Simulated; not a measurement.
Run report: NiSi, single-point calculation

NiSi (P6₃/mmc, 4 atoms in the cell), computed with DFT, PBE, all-electron PAW with datasets made for the crystal, scalar-relativistic, no spin polarisation.

It belongs to a series of runs on one base structure; here: volume scaled by 0.72, crystal datasets.

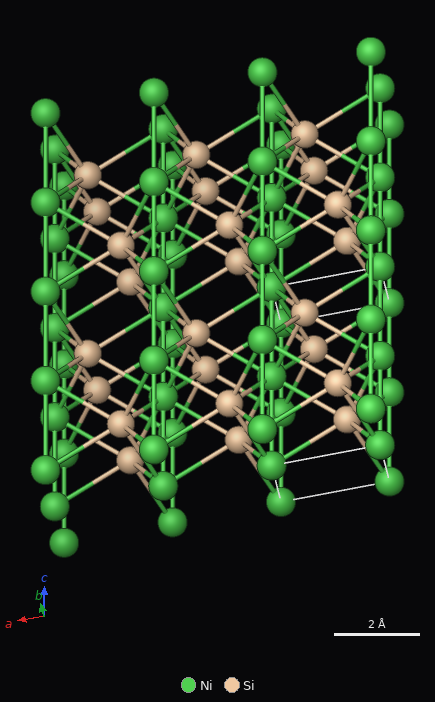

Figure 1. The structure as given in the input (ball-and-stick view of the cell of the calculation, repeated 3 × 2 × 2, seen at an oblique angle). Near neighbours in the crystal (not all of them lie inside the picture): Ni has 2 Ni at 2.21 Å and 6 Si at 2.11 Å; Si has 6 Ni at 2.11 Å.

### Input file
```yaml
crystal:
  lattice:
    - [3.1127625882, 0.0, 0.0]
    - [-1.5563812941, 2.6957314773, 0.0]
    - [0.0, 0.0, 4.4170042974]
  atoms:
    - { symbol: Ni, position: [0.0, 0.0, 0.0] }
    - { symbol: Ni, position: [0.0, 0.0, 0.5] }
    - { symbol: Si, position: [0.3333333333, 0.6666666667, 0.25] }
    - { symbol: Si, position: [0.6666666667, 0.3333333333, 0.75] }
kpoints:
  mp_grid: { grid: [11, 11, 6] }
scf:
  occupations: { method: fermi_dirac, width: 0.1 }
hamiltonian:
  xc: pbe
  pseudopotentials: { kind: all_electron, datasets: crystal }
output:
  forces: true
  stress: true
  eigenvalues: true
```

Run as:
```bash
dft run input.yaml --threads 1 --pin off --max-ram 3072MiB --backend cpu --events-out ev --progress --plain --runs-dir out
```

### Output
```
hamiltonian.pseudopotentials.datasets: crystal makes datasets for this crystal and solves the spheres of its atoms anew in each pass: cutoff 420.0 eV, the density's 1680.0 eV; recipe ec6ca90263ca.33, for an error of 0.50 meV an atom under PBE, 2.0 meV for the cell; an energy difference from a run of another recipe may be off by several times the error for the cell, under r2SCAN by more, where some 0.1 meV an atom stays at smaller errors; Si in spheres of 1.000 Å, 4 of its electrons in bands, 8 on its site; Ni in spheres of 1.101 Å, 10 of its electrons in bands, 8 on its site; only band paths and densities of states list, in semicore columns, the levels of the semicore shells that are solved separately: 2s of Si, 2p of Si, 3s of Ni, 3p of Ni
band count auto-derived: 21 (N_el = 28.0; filled up to band 14; 18 by the electrons, moments and atoms)
Engine: dft, x86_64-unknown-linux-gnu
Pseudopotentials: kind: all_electron
Pseudopotential: Ni, paw, valence charge 18, recommended cutoff 420 eV (normal), crystal/all_electron/pbe/scalar/gaussian/Ni, Koelling and Harmon's equation, gaussian nucleus
Pseudopotential: Si, paw, valence charge 12, recommended cutoff 420 eV (normal), crystal/all_electron/pbe/scalar/gaussian/Si, Koelling and Harmon's equation, gaussian nucleus
Functional definition: PBE
  parameter kappa = 0.804
  parameter beta = 0.06672455060314922
  exchange = pbe_x(kappa = kappa, mu = beta*pi^2/3)
  correlation = pbe_c(beta = beta)
Crystal: 4 atoms, lattice volume = 37.064 Å³
Basis set: ecut = 420 eV, 699 PW (Γ), exchange–correlation on 48×48×60 points (8 copies of the dense FFT grid, shifted against one another)
Bands: 21, of which v1, the nominal top of the filled ones, is band 14 counted from 1 (13 counted from 0)
Symmetry: 24 space group operations
Space group: P63/mmc (ITA 194), of the structure as read, at distance tolerance 3.3e-5 Å
k-points: 64 of 726
Non-local potential: Ni, projectors of the file, l = 0: 1, l = 1: 1, l = 2: 2
Non-local potential: Si, projectors of the file, l = 0: 1, l = 1: 1
PAW form: soft (Blöchl's): semilocal exchange-correlation on the pseudo side does not see the compensation charge
PAW one-centre angular grid: Ni, 590 points (default); XC on its mesh's 1859 points in the sphere
PAW one-centre angular grid: Si, 110 points (default); XC on its mesh's 1895 points in the sphere
Initial density: superposition of atomic densities (neutral atoms: chi_scale 0, normalization atom)
Initial wavefunctions: pseudopotential atomic-orbital guess
Functional: x = pbe(κ = 0.804, μ = 0.2195149727645171), c = pbe(β = 0.06672455060314922)
iter 1 solved again at ethr=6.34e-2 eV; its pass at ethr=1.00e-1 eV (dr2=1.77e1 eV) is discarded
SCF iter   1: F=—  HF=-98551.689724 eV  |F-HF|=—  |Δ(HF+E_count)|=         —  Δρ=2.79e-1  dr2=2.10e1  ethr=6.34e-2  ⟨swp⟩=2.0  Hψ=7671  notcnv=0
preconditioner: auto → none  [metal: Δε(μ)=0.047 eV  Ē_g=10.450 eV  σ=0.100 eV  W_gap=0.12  n_scr=8 (ndim 8)  ℏωp=32.3 eV  f_vac=0.000  D(μ)=1.40/eV (n_scr^D=8)  sad-step TF]
SCF iter   2: F=—  HF=-98550.967725 eV  |F-HF|=—  |Δ(HF+E_count)|=   7.22e-1  Δρ=1.56e-1  dr2=7.08e0  ethr=6.34e-2  ⟨swp⟩=3.0  Hψ=3541  notcnv=0
iter 3 solved again at ethr=2.19e-3 eV; its pass at ethr=2.53e-2 eV (dr2=6.14e-1 eV) is discarded
SCF iter   3: F=—  HF=-98548.338482 eV  |F-HF|=—  |Δ(HF+E_count)|=    2.63e0  Δρ=5.13e-2  dr2=6.42e-1  ethr=2.19e-3  ⟨swp⟩=2.1  Hψ=5707  notcnv=0
SCF iter   4: F=—  HF=-98548.170048 eV  |F-HF|=—  |Δ(HF+E_count)|=   1.68e-1  Δρ=9.81e-3  dr2=2.29e-2  ethr=2.19e-3  ⟨swp⟩=2.2  Hψ=2699  notcnv=0
SCF iter   5: F=—  HF=-98548.180313 eV  |F-HF|=—  |Δ(HF+E_count)|=   1.03e-2  Δρ=1.01e-2  dr2=3.04e-2  ethr=8.17e-5  ⟨swp⟩=2.7  Hψ=3029  notcnv=0  defer=1
SCF iter   6: F=—  HF=-98548.177139 eV  |F-HF|=—  |Δ(HF+E_count)|=   3.17e-3  Δρ=4.79e-4  dr2=6.06e-5  ethr=8.17e-5  ⟨swp⟩=2.2  Hψ=2361  notcnv=0
SCF iter   7: F=—  HF=-98548.178777 eV  |F-HF|=—  |Δ(HF+E_count)|=   1.64e-3  Δρ=1.86e-4  dr2=7.49e-6  ethr=2.16e-7  ⟨swp⟩=3.2  Hψ=3856  notcnv=0  defer=1
SCF iter   8: F=—  HF=-98548.178777 eV  |F-HF|=—  |Δ(HF+E_count)|=   3.68e-7  Δρ=5.84e-5  dr2=7.08e-7  ethr=2.68e-8  ⟨swp⟩=2.0  Hψ=2264  notcnv=0
SCF iter   9: F=-98548.178777 eV  HF=-98548.178777 eV  |F-HF|=1.64e-9  |Δ(HF+E_count)|=   1.37e-8  Δρ=5.36e-6  dr2=3.07e-9  ethr=2.53e-9  ⟨swp⟩=3.0  Hψ=2624  notcnv=0
SCF 1 converged in 9 iterations: F = -98548.178778 eV  dr2 = 3.07e-9
  Residual-converged pass: ⟨swp⟩=3.9  Hψ=3454  notcnv=0  max |occ|·‖R‖ = 6.6e-6 eV (tolerance 6.7e-6 eV)  dr2=3.82e-9  dr2_onsite=3.72e-9  max |Δocc| = 3.0e-10
  greatest PAW one-centre occupation: 0.846 electrons in one spin orbital (limit 2), on the Ni atom at site 1 (counted from 0), in its partial waves of l = 2
```

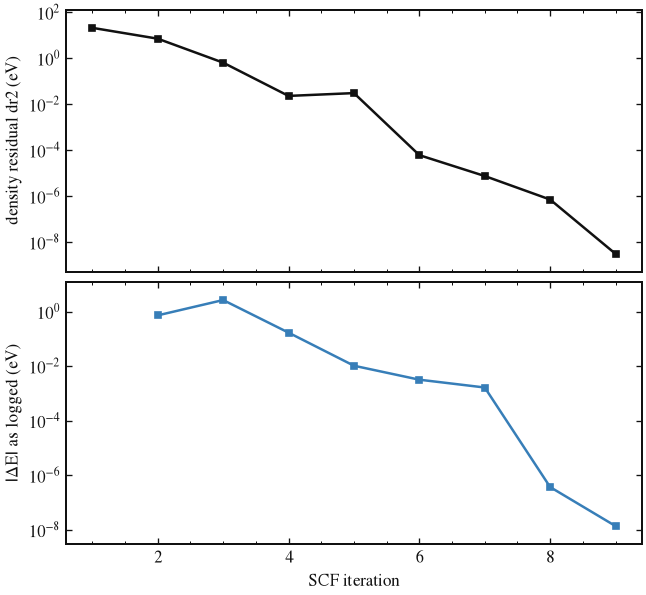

Figure 2. Convergence of the self-consistent field: density residual dr2 and size of the energy change against the SCF iteration. The residual falls almost steadily, with no more than small rises.

```
SCF converged after 9 iterations
Free energy (F): -98548.178778 eV
Harris-Foulkes:  -98548.178778 eV  (|F-HF|=1.64e-9)
Internal energy: -98548.137223 eV  (E = F + TS)
E sigma→0 (E₀):  -98548.158000 eV
Entropy (-TS):   -0.041555 eV (-10.389 meV/atom)
Past the cutoff: the bands carry plane waves up to 1.75 times it, of which those up to 1.5 times it add -0.000245 eV an atom, each by itself; the spheres take 0.000137 eV an atom off the energy for waves past 1.75 times it
By the cutoff:   a pressure is off by up to 0.009 GPa (1.2 times the spheres' own share and the shells' term, over an atom's volume, and 0.004 GPa: a bound that held against runs at twice the plane waves)
Past the cutoffs: a stress includes 0.0034 GPa for waves and charges beyond them, in addition to the slope of what the spheres take
In the spheres:  the bands' charges fall short by 3.8e-8 e at most (sound up to 1e-3), those of shells solved beside the bands by 1.8e-7 e (sound up to 5e-4)
Fermi energy:    21.539321 eV
--- Per-component energies (eV) ---
  E_band       = 459.138459
  E_kinetic    = 417.147578
  E_local      = -6646.273392  (includes V_loc(G=0)·N_el)
  E_nonlocal   = 390.963471
  E_hartree    = 3338.843815
  E_xc         = -225.055437
  E_vxc        = -260.528948  (∫ρ·V_xc dr)
  E_paw        = -104500.627885  (= ΣΔE_a)
  E_vpaw       = -17634.300339  (= ΣTr[D̂ρ^β])
  E_ewald      = -8837.581174
  E_smearing   = -0.041555  (= −TS)
  E_closure    = 17514.445803  (closes the sum)
  Σ components = -98548.178778   (vs F -98548.178778, Δ=0.00e0)
  The terms above E_closure are by the made datasets' own strengths, without shells solved beside the bands.
--- Forces (eV/Å), atoms counted from 1 ---
  atom   1  Ni     0.00000000     0.00000000     0.00000000
  atom   2  Ni     0.00000000    -0.00000000     0.00000000
  atom   3  Si    -0.00000000    -0.00000000    -0.00000000
  atom   4  Si     0.00000000     0.00000000     0.00000000
  max |Σ_I F_I| component: 9.25e-18 eV/Å
--- Stress (GPa, compression-positive) ---
      111.347883       0.000000       0.000000
        0.000000     111.347883       0.000000
        0.000000       0.000000     111.441908
  P = ⅓ Tr σ = 111.3792 GPa (1113.792 kbar)
  It holds what live shells' own plane waves past their cutoff add
--- Band table (eV; the first three rows and the last of 64) ---
  k-point 0: bands = ["6.4192", "13.0614", "13.6064", "15.5847", "15.5847", "15.6674", "16.7240", "16.7240", "17.3680", "17.3680", "19.1482", "19.1482", "21.9182", "24.8347", "24.8347", "27.8535", "28.0433", "28.0433", "29.5889"]
  k-point 1: bands = ["6.6357", "11.4207", "15.1624", "15.6989", "15.6989", "15.8068", "16.8243", "16.8243", "17.2480", "17.2480", "18.8590", "18.8590", "22.0705", "25.3029", "25.3029", "28.0523", "28.0699", "28.0699", "28.9293"]
  k-point 2: bands = ["7.2769", "9.7222", "16.0181", "16.0181", "16.1603", "16.3173", "16.9186", "16.9186", "17.1215", "17.1215", "18.2332", "18.2332", "22.8987", "26.4374", "26.4374", "27.1054", "28.0851", "28.0851", "28.6462"]
  k-point 63: bands = ["12.4694", "12.4694", "13.8332", "13.8332", "15.6980", "15.6980", "16.8362", "16.8362", "17.8081", "17.8081", "18.2402", "18.2402", "19.6243", "19.6243", "20.4991", "20.4991", "29.2306", "29.2306", "31.3406"]
```

### Summary

```json
{"quantity": "outcome", "value": "converged"}
{"quantity": "space group (tolerance 0.01 Å)", "value": "P6₃/mmc (194)"}
{"quantity": "electrons in bands (core shells apart)", "value": "28"}
{"quantity": "free energy", "value": "−98548.1788 eV"}
{"quantity": "Fermi energy", "value": "21.539 eV"}
{"quantity": "pressure", "value": "111.38 GPa"}
{"quantity": "largest force (length of the vector)", "value": "under 0.001 eV/Å"}
{"quantity": "hardware", "value": "1 thread of Intel Xeon (Granite Rapids), 64 GiB of memory available, shared host"}
{"quantity": "wall time", "value": "11 s"}
{"quantity": "peak memory", "value": "0.69 GiB"}
```

The run has no spin polarisation, so a magnetic state may lie lower. The cell is under a pressure of 111 GPa at this level, so it is not at its equilibrium volume.
